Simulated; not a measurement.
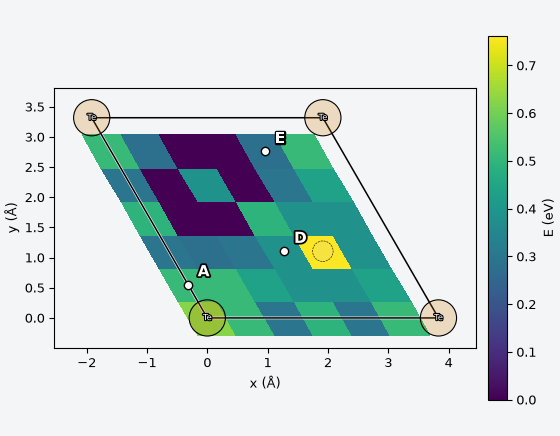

H on a two-dimensional sheet of Te₂Pt of the 1H type (3 atoms of substrate and one adsorbate in a 1 × 1 cell). H is moved over the surface cell; relaxed at each place: the height of the adsorbate's atoms and the top layer of the substrate; the origin of the map has the adsorbate above Te2. Places are given modulo a cell vector. The map is drawn in real space over the plane of the surface. Grid: 6 × 6 points; 10 points were computed and 26 follow by symmetry. Energies are in eV, from the lowest grid point. At some places the adsorbate sinks to or below the level of the top layer. With one adsorbate in each 1 × 1 cell, its nearest image is 3.8 Å away, so neighbouring adsorbates interact. These are results of an electronic-structure code, DFT PBE+D3(BJ), scalar-relativistic, plane waves, PAW, not measurements. Settings: cutoff 420 eV, k-mesh 9×9×1, gaussian smearing 0.1 eV, spin-polarised.

The picture shows one coloured cell a grid point, labelled circles for the atoms of the top layer and small ones for the second layer, the outline of one cell of the plane, lettered points.

Is A the lowest point of the computed grid?

No. A lies 0.513 eV above the lowest grid point, which is at (1/6, 3/6) of the cell vectors [nearest 1 Te at 1.72 Å].

Rank the lettered points by energy, lowest first.

E (0.280 eV), D (0.383 eV), A (0.513 eV).

PAW datasets: the set soft_1.

The run behind this (4 atoms in its input) took 65 min on one thread of Arm Neoverse V2. Command: `dft run input.yaml --threads 1 --pin off --max-ram 3072MiB --backend cpu --events-out ev --progress --plain --runs-dir out`. The host was shared with other jobs. The program was a development build.
